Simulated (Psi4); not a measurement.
**C2H4Cl2 (1,1-dichloroethane): PBE/cc-pVTZ (density fitting, sweep point 3)**

Aim: the vertical ionisation energy of C2H4Cl2 (1,1-dichloroethane) at PBE/cc-pVTZ (density fitting, sweep point 3), from 2 runs. 

The results are computed with Psi4 1.11.

## Step 1: The molecule

The species is C2H4Cl2 (8 atoms), meant as a singlet with charge 0. As SMILES, `CC(Cl)Cl`. The shape is that of a PBE0-D4/def2-TZVP optimisation.

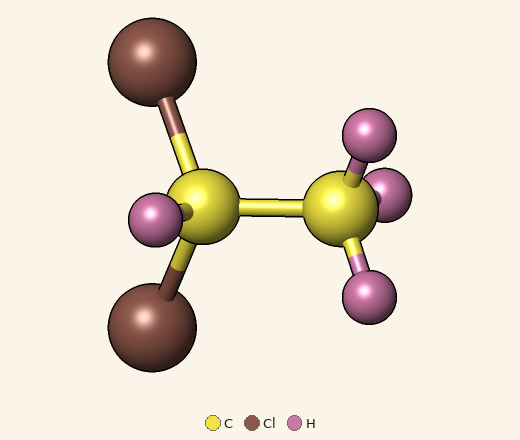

Viewed from a chosen angle; carbon yellow, chlorine brown, hydrogen pink.

## Step 2: A single-point energy at PBE/cc-pVTZ (density fitting, sweep point 3)

The input, job.inp:

```
memory 1600 MB

molecule geom {
  C      0.40254946     1.50822821    -0.00400622
  C     -0.35135678    -1.21966704     0.24899031
  Cl     2.09343860    -3.24218421    -0.85220979
  Cl    -3.20788569    -1.82870687    -1.40918767
  H      0.73618061     1.98005503    -1.98128336
  H     -1.10182371     2.71334436     0.72941539
  H      2.12996701     1.85166704     1.06907476
  H     -0.70105060    -1.76271763     2.19918767
  units au
  symmetry c1
}

set basis cc-pVTZ
set puream true
set scf_type df
set dft_radial_points 99
set dft_spherical_points 590

energy('pbe')
```

Run with:

```bash
$ psi4 job.inp job.out -n 1
```

job.out:

```text
Psi4 1.11 release

   => Loading Basis Set <=

    Name: CC-PVTZ
    Role: ORBITAL
    Keyword: BASIS

         ---------------------------------------------------------
                                   SCF
                              RKS Reference
                        1 Threads,   1525 MiB Core
         ---------------------------------------------------------

  ==> Geometry <==

    Molecular point group: c1
    Full point group: C1

    Geometry (in Bohr), charge = 0, multiplicity = 1:

       Center              X                  Y                   Z               Mass
    ------------   -----------------  -----------------  -----------------  -----------------
         C            0.783129321014     3.233679411826     0.752421717282    12.000000000000
         C            0.029223081014     0.505784161826     1.005418247282    12.000000000000
         CL           2.474018461014    -1.516733008174    -0.095781852718    34.968852682000
         CL          -2.827305828986    -0.103255668174    -0.652759732718    34.968852682000
         H            1.116760471014     3.705506231826    -1.224855422718     1.007825032230
         H           -0.721243848986     4.438795561826     1.485843327282     1.007825032230
         H            2.510546871014     3.577118241826     1.825502697282     1.007825032230
         H           -0.320470738986    -0.037266428174     2.955615607282     1.007825032230

  Running in c1 symmetry.

  Rotational constants: A =      0.21675  B =      0.10726  C =      0.07607 [cm^-1]
  Rotational constants: A =   6497.90596  B =   3215.72129  C =   2280.47739 [MHz]
  Nuclear repulsion =  209.822857910005155

  Charge       = 0
  Multiplicity = 1
  Electrons    = 50
  Nalpha       = 25
  Nbeta        = 25

  ==> Algorithm <==

  SCF Algorithm Type is DF.
  DIIS enabled.
  MOM disabled.
  Fractional occupation disabled.
  Guess Type is SAD.
  Energy threshold   = 1.00e-06
  Density threshold  = 1.00e-06
  Integral threshold = 1.00e-12

  ==> Primary Basis <==

  Basis Set: CC-PVTZ
    Blend: CC-PVTZ
    Number of shells: 68
    Number of basis functions: 184
    Number of Cartesian functions: 208
    Spherical Harmonics?: true
    Max angular momentum: 3

  ==> DFT Potential <==

   => LibXC <=

    Version 7.1.2

   => Composite Functional: PBE <=

    PBE GGA Exchange-Correlation Functional

    Deriv               =              1
    GGA                 =           TRUE
    Meta                =          FALSE

    Exchange Hybrid     =          FALSE
    MP2 Hybrid          =          FALSE

   => Exchange Functionals <=

    1.0000     XC_GGA_X_PBE

   => Correlation Functionals <=

    1.0000     XC_GGA_C_PBE

   => LibXC Density Thresholds  <==

    XC_GGA_C_PBE:  1.00E-12
    XC_GGA_X_PBE:  1.00E-15

   => Molecular Quadrature <=

    Radial Scheme          =       TREUTLER
    Pruning Scheme         =           NONE
    Nuclear Scheme         =       TREUTLER

    Blocking Scheme        =         OCTREE
    BS radius alpha        =              1
    Pruning alpha          =              1
    Radial Points          =             99
    Spherical Points       =            590
    Total Points           =         435993
    Total Blocks           =           3115
    Max Points             =            256
    Max Functions          =            184
    Weights Tolerance      =       1.00E-15

   => Loading Basis Set <=

    Name: (CC-PVTZ AUX)
    Role: JKFIT
    Keyword: DF_BASIS_SCF

  ==> Integral Setup <==

  DFHelper Memory: AOs need 0.140 GiB; user supplied 0.140 GiB.
  SCF_SUBTYPE=INCORE selected. In-core MEM_DF algorithm will be used.
  Using in-core AOs.

  ==> MemDFJK: Density-Fitted J/K Matrices <==

    J tasked:                   Yes
    K tasked:                    No
    wK tasked:                   No
    Memory [MiB]:               143
    Algorithm:                 Core
    Schwarz Cutoff:           1E-12
    Mask sparsity (%):       0.0000
    Fitting Condition:        1E-10

   => Auxiliary Basis Set <=

  Basis Set: (CC-PVTZ AUX)
    Blend: CC-PVTZ-JKFIT
    Number of shells: 164
    Number of basis functions: 520
    Number of Cartesian functions: 622
    Spherical Harmonics?: true
    Max angular momentum: 4

  Cached 33.4% of DFT collocation blocks in 0.665 [GiB].

  Minimum eigenvalue in the overlap matrix is 1.0532259516E-03.
  Reciprocal condition number of the overlap matrix is 1.4468693240E-04.
    Using symmetric orthogonalization.

  ==> Pre-Iterations <==

  SCF Guess: Superposition of Atomic Densities via on-the-fly atomic UHF (no occupation information).

   -------------------------
    Irrep   Nso     Nmo
   -------------------------
     A        184     184
   -------------------------
    Total     184     184
   -------------------------

  ==> Iterations <==

                           Total Energy        Delta E     RMS |[F,P]|

   @DF-RKS iter SAD:  -998.38986245490480   -9.98390e+02   0.00000e+00
   @DF-RKS iter   1:  -998.19628217115951    1.93580e-01   4.98146e-03 ADIIS/DIIS
   @DF-RKS iter   2:  -997.38510890542420    8.11173e-01   7.76443e-03 ADIIS/DIIS
   @DF-RKS iter   3:  -998.57179634459158   -1.18669e+00   1.44266e-03 ADIIS/DIIS
   @DF-RKS iter   4:  -998.59585996308920   -2.40636e-02   7.50948e-04 ADIIS/DIIS
   @DF-RKS iter   5:  -998.60452032847013   -8.66037e-03   1.61547e-04 ADIIS/DIIS
   @DF-RKS iter   6:  -998.60491901505065   -3.98687e-04   2.68552e-05 DIIS
   @DF-RKS iter   7:  -998.60493208423316   -1.30692e-05   7.62960e-06 DIIS
   @DF-RKS iter   8:  -998.60493307798947   -9.93756e-07   1.50732e-06 DIIS
   @DF-RKS iter   9:  -998.60493311670734   -3.87179e-08   3.20404e-07 DIIS
  Energy and wave function converged.

  ==> Post-Iterations <==

   Electrons on quadrature grid:
      Ntotal   =   50.0000004605 ; deviation = 4.605e-07

    Orbital Energies [Eh]
    ---------------------

    Doubly Occupied:

       1A   -100.701594     2A   -100.701592     3A    -10.010389
       4A     -9.904360     5A     -9.186275     6A     -9.186273
       7A     -7.011817     8A     -7.011817     9A     -7.000976
      10A     -7.000975    11A     -7.000610    12A     -7.000610
      13A     -0.835409    14A     -0.751622    15A     -0.682817
      16A     -0.559724    17A     -0.449815    18A     -0.430802
      19A     -0.402250    20A     -0.356876    21A     -0.355067
      22A     -0.290574    23A     -0.281982    24A     -0.265206
      25A     -0.264637

    Virtual:

      26A     -0.036375    27A     -0.004873    28A      0.019315
      29A      0.049728    30A      0.077989    31A      0.088788
      32A      0.111818    33A      0.200771    34A      0.222334
      35A      0.222962    36A      0.239586    37A      0.249651
      38A      0.267696    39A      0.269654    40A      0.304595
      41A      0.312606    42A      0.313066    43A      0.335774
      44A      0.336374    45A      0.365893    46A      0.370582
      47A      0.384160    48A      0.415477    49A      0.416296
      50A      0.426115    51A      0.436573    52A      0.437834
      53A      0.464922    54A      0.476353    55A      0.495862
      56A      0.571781    57A      0.611371    58A      0.627191
      59A      0.663953    60A      0.684511    61A      0.719010
      62A      0.819844    63A      0.825609    64A      0.832987
      65A      0.908319    66A      0.923351    67A      0.947030
      68A      0.960933    69A      0.990335    70A      1.012164
      71A      1.029589    72A      1.033122    73A      1.073712
      74A      1.114215    75A      1.118210    76A      1.166972
      77A      1.217945    78A      1.259778    79A      1.263106
      80A      1.271261    81A      1.340264    82A      1.419636
      83A      1.437269    84A      1.463765    85A      1.797696
      86A      1.817987    87A      1.826868    88A      1.842391
      89A      1.852395    90A      1.859661    91A      1.866592
      92A      1.869636    93A      1.892957    94A      1.911716
      95A      1.974504    96A      1.979284    97A      1.986707
      98A      2.001523    99A      2.005969   100A      2.008560
     101A      2.022535   102A      2.034517   103A      2.100620
     104A      2.102313   105A      2.112267   106A      2.145391
     107A      2.157741   108A      2.160858   109A      2.196310
     110A      2.196348   111A      2.213610   112A      2.216320
     113A      2.241962   114A      2.312727   115A      2.363360
     116A      2.381630   117A      2.444538   118A      2.471319
     119A      2.523705   120A      2.587376   121A      2.616166
     122A      2.622433   123A      2.699782   124A      2.752106
     125A      2.765299   126A      2.823138   127A      2.873619
     128A      2.885992   129A      2.948166   130A      2.965991
     131A      3.017239   132A      3.091708   133A      3.109300
     134A      3.144063   135A      3.152317   136A      3.222034
     137A      3.249449   138A      3.270949   139A      3.322645
     140A      3.362929   141A      3.385965   142A      3.394333
     143A      3.427088   144A      3.533460   145A      3.565851
     146A      3.607912   147A      3.693566   148A      3.716780
     149A      3.760595   150A      3.772060   151A      3.785025
     152A      3.840913   153A      3.845232   154A      3.906574
     155A      3.923410   156A      3.994769   157A      4.000326
     158A      4.043335   159A      4.067504   160A      4.138199
     161A      4.160155   162A      4.219142   163A      4.302324
     164A      4.371454   165A      4.432671   166A      4.708758
     167A      4.720446   168A      4.740502   169A      4.747701
     170A      4.795803   171A      5.004403   172A      5.028926
     173A      5.043492   174A      5.093001   175A      5.144669
     176A      5.175628   177A      5.245178   178A      5.319686
     179A      5.350475   180A      5.525013   181A      5.751256
     182A      5.753931   183A     10.111549   184A     13.273758

    Final Occupation by Irrep:
              A
    DOCC [    25 ]
    NA   [    25 ]
    NB   [    25 ]

  @DF-RKS Final Energy:  -998.60493311670734

   => Energetics <=

    Nuclear Repulsion Energy =            209.8228579100051547
    One-Electron Energy =               -1793.1732845760307100
    Two-Electron Energy =                 653.0606216193486944
    DFT Exchange-Correlation Energy =     -68.3151280700303687
    Empirical Dispersion Energy =           0.0000000000000000
    VV10 Nonlocal Energy =                  0.0000000000000000
    Total Energy =                       -998.6049331167073433

Computation Completed

Properties will be evaluated at   0.000000,   0.000000,   0.000000 [a0]

Properties computed using the SCF density matrix

 Multipole Moments:

 ------------------------------------------------------------------------------------
     Multipole            Electronic (a.u.)      Nuclear  (a.u.)        Total (a.u.)
 ------------------------------------------------------------------------------------

 L = 1.  Multiply by 2.5417464519 to convert [e a0] to [Debye]
 Dipole X            :         -1.3429743            1.4538219            0.1108476
 Dipole Y            :         -5.9737226            6.5811276            0.6074049
 Dipole Z            :         -2.3775184            2.8639390            0.4864206
 Magnitude           :                                                    0.7860235

 ------------------------------------------------------------------------------------

	total time  =         44 seconds =       0.73 minutes

    Psi4 run time: 0:00:43.80
```

Wall time 46 s (1 thread of Intel Xeon at 2.70GHz, shared host); peak memory 1.1 GiB.

(Continued in part 2 of 2.)
